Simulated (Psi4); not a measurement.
**triplet C3H6O at 3 levels**

Wanted: a comparison of 3 runs (UHF/STO-3G, UB3LYP/6-31G*) of triplet C3H6O. 

The calculation is run with Psi4 1.11.

2 further runs of the same task are left out: 2 set aside as unsound or not needed. Runs told in other sessions of the task aren't counted.

### 1 The structure to begin with

C3H6O has 10 atoms, charge 0, and is taken as a triplet. SMILES of the parent species: `CCC=O`. The shape is that of a PBE0-D4/def2-TZVP optimisation. That shape belongs to the parent species and isn't relaxed for this state.

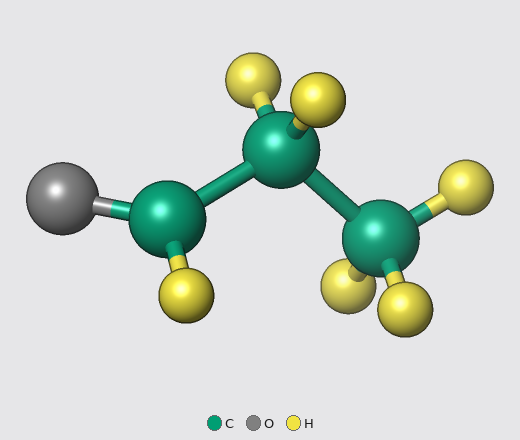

The structure, seen from a chosen angle (carbon teal, oxygen grey, hydrogen yellow).

### 2 Energy and forces at UHF/STO-3G (run 1)

run.py

```python
import psi4

psi4.set_memory(2200000000)
psi4.set_num_threads(1)
psi4.set_output_file('run.log', False)

molecule = psi4.geometry("""
0 3
C     -0.707700     0.551310     0.734520
C      0.009990    -0.611320     0.059310
C      0.904630    -0.138160    -1.046290
O      0.876860    -0.536860    -2.177460
H     -1.291210     0.203260     1.587990
H      0.002580     1.297550     1.100060
H     -1.389300     1.048470     0.041120
H     -0.687970    -1.346680    -0.344940
H      0.650120    -1.119310     0.792320
H      1.632020     0.651720    -0.746620
symmetry c1
no_reorient
no_com
""")

psi4.set_options({
    'basis': 'STO-3G',
    'reference': 'uhf',
    'puream': True,
    'e_convergence': 1e-09,
    'd_convergence': 1e-08,
    'scf_type': 'pk',
    'maxiter': 100,
})

result, w = psi4.gradient("scf", return_wfn=True)
psi4.oeprop(w, "LOWDIN_CHARGES", "MAYER_INDICES", "MULLIKEN_CHARGES", title="SCF")
print('gradient / Eh bohr^-1')
print(result.np.round(6))
print(f'energy = {w.energy():.10f} Eh')
```

On the command line:

```console
$ python run.py
```

run.log:

```text
[...]
  Running in c1 symmetry.
[...]
  Nuclear repulsion =  117.065189229415580
[...]
  Multiplicity = 3
[...]
  Nalpha       = 17
  Nbeta        = 15
[...]
    Number of basis functions: 26
[...]
   @UHF iter   1:  -189.31322566458203   -2.89819e+00   1.19965e-02 ADIIS/DIIS
[...]
   @UHF iter  19:  -189.43773283423053   -5.68434e-13   5.06502e-09 DIIS
[...]
   @S^2 Observed:                2.004876601E+00
[...]
  @UHF Final Energy:  -189.43773283423053
   => Energetics <=
    Nuclear Repulsion Energy =            117.0651892294155800
    One-Electron Energy =                -490.1341226820142083
    Two-Electron Energy =                 183.6312006183680978
    Total Energy =                       -189.4377328342305304
  UHF NO Occupations:
  HONO-2 :   15  A 1.9983294
  HONO-1 :   16  A 1.0000000
  HONO-0 :   17  A 1.0000000
  LUNO+0 :   18  A 0.0016706
  LUNO+1 :   19  A 0.0003738
[...]
  -Total Gradient:
     Atom            X                  Y                   Z
    ------   -----------------  -----------------  -----------------
       1        0.015335173965    -0.014825889186    -0.010820062729
       2       -0.007665780177     0.022817352486    -0.000702931478
       3       -0.037962616824    -0.138170540146    -0.302035580074
       4        0.008135418362     0.105284850167     0.297932911342
       5       -0.001812139542    -0.000770460708     0.003146055683
       6        0.002526311520     0.005623907450     0.003088990545
       7       -0.003619189355     0.002533200107    -0.002882983295
       8        0.002304590902    -0.002227865604    -0.005421796244
       9        0.009037997249     0.000431234027    -0.000472402983
      10        0.013720233901     0.019304211409     0.018167799232
[...]
```

Standard output:

```text
gradient / Eh bohr^-1
[[ 0.015335 -0.014826 -0.01082 ]
 [-0.007666  0.022817 -0.000703]
 [-0.037963 -0.138171 -0.302036]
 [ 0.008135  0.105285  0.297933]
 [-0.001812 -0.00077   0.003146]
 [ 0.002526  0.005624  0.003089]
 [-0.003619  0.002533 -0.002883]
 [ 0.002305 -0.002228 -0.005422]
 [ 0.009038  0.000431 -0.000472]
 [ 0.01372   0.019304  0.018168]]
energy = -189.4377328342 Eh
```

Wall time 1.5 s (1 thread of Intel Xeon 6975P-C (Granite Rapids), shared host); peak memory 0.18 GiB.

### 3 Energy and forces at UB3LYP/6-31G(d) (spherical functions) (run 2)

c3h6o.json

```json
{
 "schema_name": "qcschema_input",
 "schema_version": 1,
 "molecule": {
  "schema_name": "qcschema_molecule",
  "schema_version": 2,
  "symbols": ["C", "C", "C", "O", "H", "H", "H", "H", "H", "H"],
  "geometry": [-1.33735918, 1.04182491, 1.38804163, 0.01887836, -1.15522737, 0.11207966, 1.70950294, -0.26108456, -1.97720155, 1.65702525, -1.01451837, -4.11480305, -2.44003327, 0.38410573, 3.00086619, 0.00487549, 2.45201413, 2.07881212, -2.6253965, 1.98132115, 0.07770554, -1.30007488, -2.54485638, -0.65184213, 1.22854875, -2.11518935, 1.4972678, 3.08407083, 1.23157231, -1.41090732],
  "molecular_charge": 0,
  "molecular_multiplicity": 3,
  "fix_symmetry": "c1",
  "fix_com": true,
  "fix_orientation": true
 },
 "driver": "gradient",
 "model": {
  "method": "b3lyp",
  "basis": "6-31G*"
 },
 "keywords": {
  "reference": "uks",
  "puream": true,
  "e_convergence": 1e-09,
  "d_convergence": 1e-08,
  "scf_type": "pk",
  "dft_radial_points": 99,
  "dft_spherical_points": 590,
  "maxiter": 100,
  "scf_properties": ["DIPOLE", "WIBERG_LOWDIN_INDICES", "QUADRUPOLE"]
 }
}
```

On the command line:

```console
$ psi4 --qcschema c3h6o.json -n 1 --memory 2200MB
```

stdout:

```text
[...]
  Running in c1 symmetry.
[...]
  Nuclear repulsion =  117.065189277501304
[...]
  Multiplicity = 3
[...]
  Nalpha       = 17
  Nbeta        = 15
[...]
    Number of basis functions: 68
[...]
   @UKS iter   1:  -192.74167586997402   -2.12446e-01   1.01128e-02 ADIIS/DIIS
[...]
   @UKS iter  15:  -193.00146976567018   -5.48539e-12   4.48979e-09 DIIS
[...]
   @S^2 Observed:                2.004822834E+00
[...]
  @UKS Final Energy:  -193.00146976567018
   => Energetics <=
    Nuclear Repulsion Energy =            117.0651892775013039
    One-Electron Energy =                -492.4204970200847811
    Two-Electron Energy =                 204.3077026128737543
    DFT Exchange-Correlation Energy =     -21.9538646359604606
    Empirical Dispersion Energy =           0.0000000000000000
    VV10 Nonlocal Energy =                  0.0000000000000000
    Total Energy =                       -193.0014697656701799
  UHF NO Occupations:
  HONO-2 :   15  A 1.9991255
  HONO-1 :   16  A 1.0000000
[...]
  -Total Gradient:
     Atom            X                  Y                   Z
    ------   -----------------  -----------------  -----------------
       1        0.004770144651    -0.001915322082     0.000007445812
       2        0.001112837029     0.004829316725    -0.008843456385
       3       -0.018581672582    -0.066011728633    -0.133348116258
       4        0.002823250317     0.050908024859     0.143463129814
       5        0.002445912690     0.001919055917    -0.004406482475
       6       -0.001614362397    -0.000830199800    -0.000353247302
       7        0.000845153142    -0.001325852336     0.001476324591
       8        0.002166097564     0.001116271580    -0.000482829789
       9        0.002672410452     0.004894434660    -0.004851452819
      10        0.003360226341     0.006413213453     0.007342692131
[...]
```

Run time: 24 s. Hardware: 1 thread of Intel Xeon 6975P-C (Granite Rapids), shared host; peak memory 1.2 GiB.

### 4 Energy and forces at UB3LYP/6-31G(d) (Cartesian functions) (run 3)

c3h6o.in

```
memory 2200 mb

molecule {
  0 3
  C
  C 1 R2
  C 2 R3 1 A3
  O 3 R4 2 A4 1 D4
  H 1 R5 2 A5 3 D5
  H 1 R6 5 A6 2 D6
  H 1 R7 5 A7 6 D7
  H 2 R8 3 A8 4 D8
  H 2 R9 8 A9 3 D9
  H 3 R10 4 A10 2 D10

  R2 = 1.524039
  R3 = 1.49887
  A3 = 111.53407
  R4 = 1.199699
  A4 = 125.22307
  D4 = -126.18662
  R5 = 1.090887
  A5 = 110.80047
  D5 = -175.36362
  R6 = 1.093157
  A6 = 107.68207
  D6 = -121.91051
  R7 = 1.092039
  A7 = 107.94858
  D7 = -116.23601
  R8 = 1.091476
  A8 = 108.73365
  D8 = -2.01373
  R9 = 1.097781
  A9 = 107.964
  D9 = -115.62571
  R10 = 1.114813
  A10 = 120.2666
  D10 = -179.56668
  units angstrom
  symmetry c1
  no_reorient
  no_com
}

set {
  basis                6-31G*
  reference            uks
  puream               false
  e_convergence        1e-09
  d_convergence        1e-08
  scf_type             pk
  dft_radial_points    99
  dft_spherical_points 590
  maxiter              100
}

e_tot, wfn = gradient('b3lyp', return_wfn=True)
oeprop(wfn, 'WIBERG_LOWDIN_INDICES', 'LOWDIN_CHARGES', 'DIPOLE')
print_variables()
```

On the command line:

```console
$ psi4 -i c3h6o.in -o c3h6o.out -n 1
```

c3h6o.out:

```text
[...]
  Running in c1 symmetry.
[...]
  Nuclear repulsion =  117.065215925834437
[...]
  Multiplicity = 3
[...]
  Nalpha       = 17
  Nbeta        = 15
[...]
    Number of basis functions: 72
[...]
   @UKS iter   1:  -192.74415921695140   -2.13147e-01   9.73145e-03 DIIS/ADIIS
[...]
   @UKS iter  15:  -193.00491941271483   -5.08749e-12   3.76842e-09 DIIS
[...]
   @S^2 Observed:                2.004833369E+00
[...]
  @UKS Final Energy:  -193.00491941271483
   => Energetics <=
    Nuclear Repulsion Energy =            117.0652159258344369
    One-Electron Energy =                -492.3895143730642872
    Two-Electron Energy =                 204.2474920426340077
    DFT Exchange-Correlation Energy =     -21.9281130081189630
    Empirical Dispersion Energy =           0.0000000000000000
    VV10 Nonlocal Energy =                  0.0000000000000000
    Total Energy =                       -193.0049194127148269
  UHF NO Occupations:
  HONO-2 :   15  A 1.9991246
  HONO-1 :   16  A 1.0000000
[...]
  -Total Gradient:
     Atom            X                  Y                   Z
    ------   -----------------  -----------------  -----------------
       1        0.003429431692    -0.000916454006     0.003564998830
       2       -0.004422769096    -0.009055042284     0.000909804547
       3       -0.106445659748    -0.031659795616     0.100532145142
       4        0.099705436053     0.054665642349    -0.100889489144
       5       -0.000838011165    -0.005024233881     0.001614248498
       6       -0.001481422212     0.001019928764     0.000017945705
       7        0.001440869513     0.001356293867     0.000740331082
       8        0.001404358617    -0.001985388093     0.000383980989
       9       -0.000667733149    -0.007311914602    -0.000330829226
      10        0.007877838232    -0.001084782946    -0.006542786193
[...]
```

Wall time 24 s (1 thread of Intel Xeon 6975P-C (Granite Rapids), shared host); peak memory 1.3 GiB.

### 5 All runs side by side

```csv
run,level,integration grid,Cartesian functions,energy (Eh),dipole moment (D),HOMO energy (eV),⟨S²⟩,wall time
1,UHF/STO-3G,–,no,-189.437733,0.90,-5.52,2.005,1.5 s
2,UB3LYP/6-31G* (spherical functions),99 radial × 590 angular,no,-193.001470,1.70,-3.02,2.005,24 s
3,UB3LYP/6-31G* (Cartesian functions),99 radial × 590 angular,yes,-193.004919,1.71,-3.02,2.005,24 s
```

### 6 What came out

```
                                 quantity          value
                      run 3: total energy  -193.00492 Eh
                     run 3: dipole moment         1.71 D
run 3: HOMO energy (highest over α and β)       -3.02 eV
                              run 3: ⟨S²⟩          2.005
          run 3: largest force on an atom     7.817 eV/Å
```

The dipole moment (its size) runs from 0.90 D (UHF/STO-3G) to 1.71 D (UB3LYP/6-31G*). The two ends differ in method and basis. In run 1 the basis is minimal, so the values are rough. All runs together took 50 s, the longest 24 s.
